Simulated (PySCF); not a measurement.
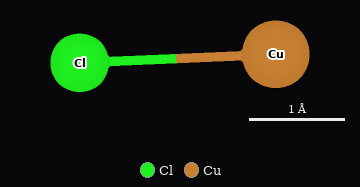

Fig. 1: The input geometry (ball-and-stick view, seen at a tilt). Sticks mark near contacts.

Run report: CuCl, single-point calculation

- system: CuCl, SMILES [Cl][Cu]
- method: RPA (PBE)/cc-pVTZ, RKS (PySCF 2.14.0)

The geometry comes from this level: PBE0-D4/def2-TZVP.

**Input file (job.py)**
```python
from pyscf import gto, dft
from pyscf.gw.rpa import RPA

mol = gto.M(
    atom='input.xyz',
    charge=0,
    verbose=3,
    basis='cc-pvtz',
    max_memory=1860,
)

mf = dft.RKS(mol)
mf.xc = 'pbe'
mf.grids.level = 5
mf.conv_tol = 1e-10
mf.kernel()
if not mf.converged:
    mf = mf.newton().run(mf.mo_coeff, mf.mo_occ)

rpa = RPA(mf, frozen=10)
rpa.kernel()
e_exx = mf.to_hf().energy_tot(mf.make_rdm1())
e_final = e_exx + rpa.e_corr
print(f'total energy: {e_final:.8f} hartree')
```

**File input.xyz**
```
2

Cl     0.898300    -0.345200     0.446400
Cu    -0.868800     0.285000    -0.442400
```

Run as:
```bash
OMP_NUM_THREADS=1 python job.py
```

**The program's output**
```
converged SCF energy = -2100.39217790162

WARN: Even tempered Gaussians are generated as DF auxbasis for  Cu

E(RPA) = -2099.87612150354  E_corr = -1.39539052668599  E_hf = -2098.48073097686
total energy: -2099.87894525 hartree
```

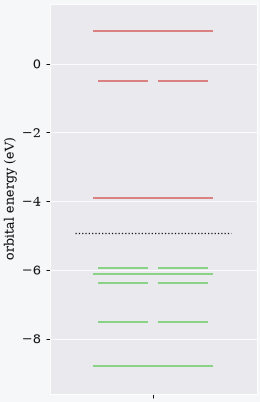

Fig. 2: Orbital energies near the frontier (SCF reference); the dotted line parts filled from empty levels, and levels within 0.02 eV of each other stand side by side. Highest filled −5.94 eV, lowest empty −3.90 eV, 2.04 eV apart.

**Key numbers**

| quantity | value |
| --- | --- |
| outcome | converged |
| total energy | −2099.878945 hartree |
| SCF energy | −2100.392178 hartree |
| correlation energy | −1.395391 hartree |
| basis functions | 102 |
| HOMO of the SCF reference | −5.94 eV |
| LUMO of the SCF reference | −3.90 eV |
| hardware | 1 thread of Arm Neoverse V2, 24 GiB of memory available, shared host |
| wall time | 15 s |
| peak memory | 0.51 GiB |
